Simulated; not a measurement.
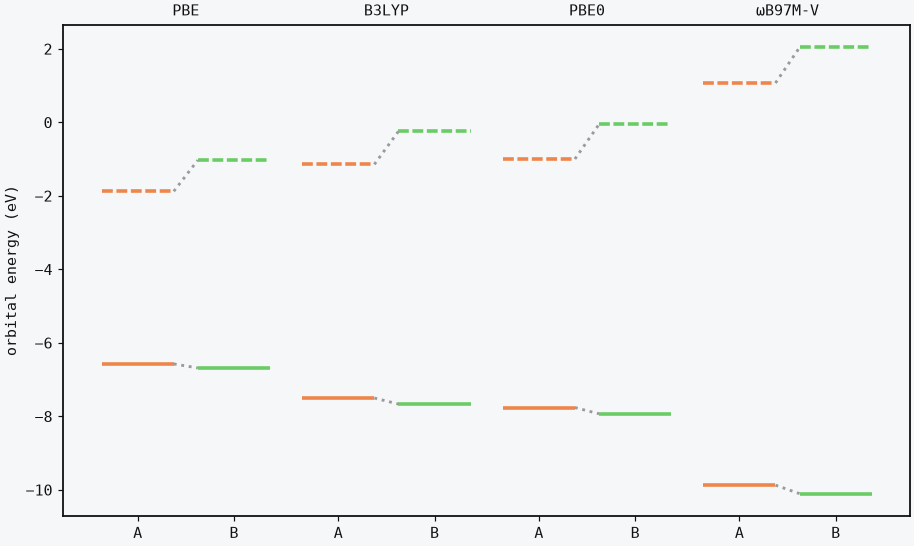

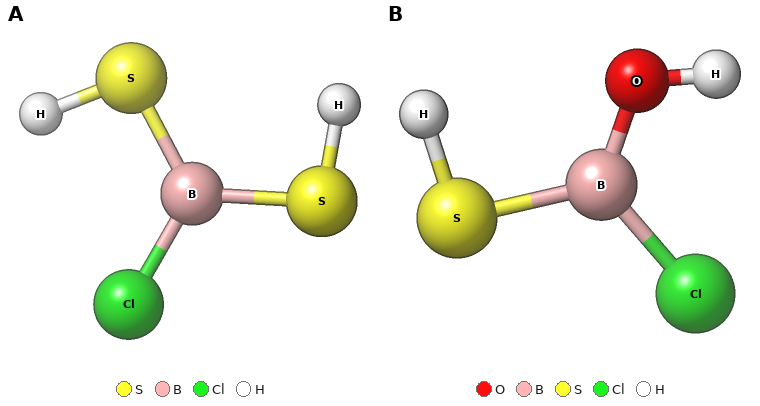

One change: A, BH₂S₂Cl (SMILES SB(S)Cl), becomes B, BH₂SOCl (SMILES OB(S)Cl). SH on B is replaced by OH. HOMO (solid) and LUMO (dashed) computed in def2-TZVPP at PBE0-D4/def2-TZVP geometries, both minima by their frequencies, gas phase. Empty levels above zero depend strongly on the basis.

What does the change do to HOMO and LUMO?

Answer. PBE: the HOMO falls by 0.11 eV, the LUMO rises by 0.85 eV, and the separation goes from 4.70 to 5.66 eV. B3LYP: the HOMO falls by 0.16 eV, the LUMO rises by 0.90 eV, and the separation goes from 6.36 to 7.42 eV. PBE0: the HOMO falls by 0.17 eV, the LUMO rises by 0.94 eV, and the separation goes from 6.76 to 7.88 eV. ωB97M-V: the HOMO falls by 0.23 eV, the LUMO rises by 0.97 eV, and the separation goes from 10.95 to 12.14 eV.

Do the functionals agree on the effect?

Answer. They agree on the direction for both levels; the HOMO shift lies between −0.23 and −0.11 eV and the LUMO shift between 0.85 and 0.97 eV, while the separations themselves differ by up to 6.5 eV between functionals.
